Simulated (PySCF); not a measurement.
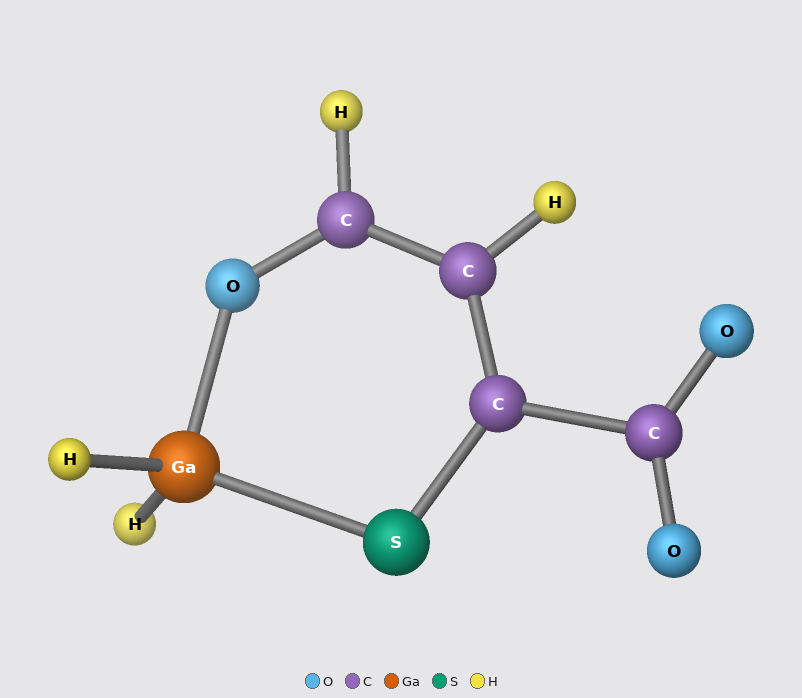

Charge −1, singlet. The computed structure is the end point of a GFN2-xTB optimisation. No frequency run is at hand to confirm it as a minimum. Properties computed with PBE0/def2-SVPD, gas phase (PySCF 2.14.0).

> Give the HOMO energy (Kohn–Sham orbital) at this level.

−2.88 eV.

> Give the mean static polarisability at this level.

119.8 bohr³.

The geometry is semi-empirical. Around Ga such bond lengths and angles can be off by a tenth of an ångström or more and by several degrees, and values that hang on the shape move with them.

Cost: the TDDFT PBE0/def2-SVPD run behind this (13 atoms in its input) took 1.8 min on one thread of Arm Neoverse N1, with a peak memory of 1 GiB. The host was shared with other jobs, which can slow a run.
